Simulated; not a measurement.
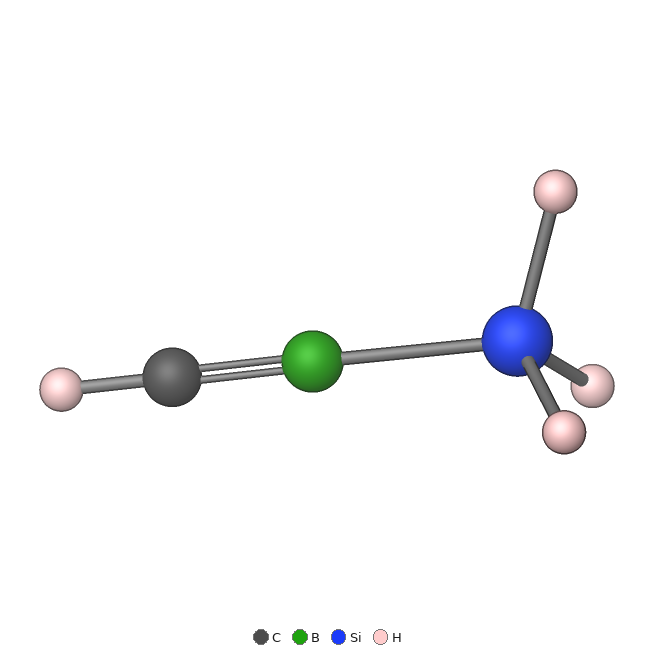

State: neutral, doublet. Computed geometry: PBE0-D4/def2-TZVP optimisation. No frequency run is at hand to confirm it as a minimum. Method: UKS PBE0-D4/def2-TZVP.

Computed properties:

The species is CH₄BSi (`[CH]=B[SiH3]`).
- dipole moment: 0.22 D
- ⟨S²⟩ of the determinant: 0.755
- dispersion correction: −9.1 kJ/mol

Run time: the PBE0-D4/def2-TZVP relaxation behind this (7 atoms in its input) took 82 s of wall time on 2 threads of Arm Neoverse V2. The host was shared, so the time is rough. The program was a development build.
